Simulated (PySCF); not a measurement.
The calculation's input:

```
{"job": {"kind": "epr", "basis": "pcH-1"}, "charge": 0, "multiplicity": 2}
N     -1.939761    -0.123323    -0.055457
C     -0.582489    -0.298632    -0.492275
C      0.492540     0.252846     0.511535
C      1.864731     0.045501     0.042277
F      2.311622     0.883664    -0.922748
H     -2.166672     0.856746     0.068545
H     -2.115938    -0.610020     0.815983
H     -0.459420     0.214046    -1.448400
H     -0.406359    -1.365798    -0.643773
H      0.306945     1.322107     0.642079
H      0.359994    -0.256221     1.468590
H      2.336006    -0.921600    -0.012383
```

Run with:

```sh
OMP_NUM_THREADS=1 python probes_run.py task.json out
```

Geometry: GFN2-xTB.

All numbers below come from UKS B3LYP, pcH-1 on C F H N, non-relativistic, mean-field spin-orbit, GIAO (PySCF).

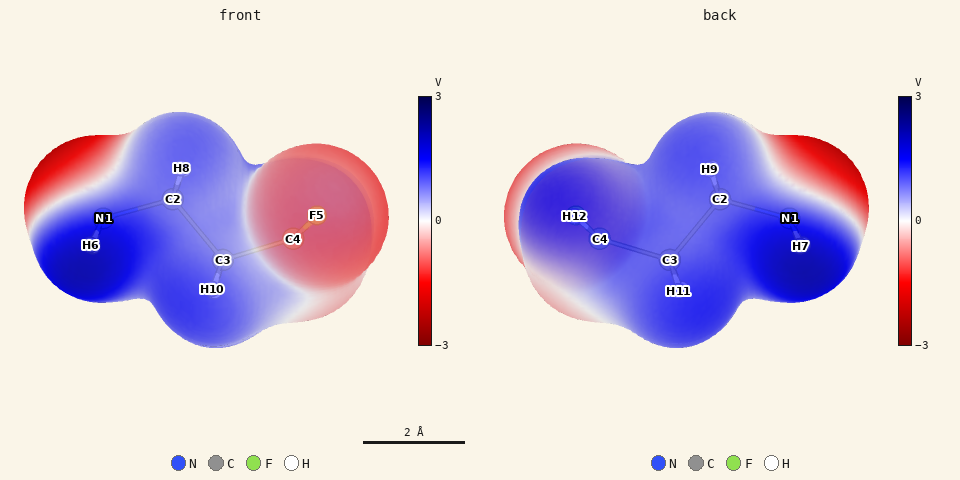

C$_{3}$H$_{7}$FN (doublet). The molecular electrostatic potential painted on the density surface at 0.004 e/bohr³, seen from the front and from behind; the colour scale runs from red (negative) to blue (positive).

### Which sites attract a positive test charge, and which a negative one?

A positive charge is drawn to the negative regions and a negative charge to the positive ones. The most negative region (about −2.1 V, or −48 kcal/mol for a unit charge) lies over N1, the most positive (about +2.1 V, or +48 kcal/mol for a unit charge) over H6 and H7. N1 is a likely acceptor of a hydrogen bond.

Run time: the PySCF run behind this (12 atoms in its input) took 22 s (wall time) on one thread of Arm Neoverse V1, with a peak memory of 0.75 GiB. The host was shared, so the time is rough.
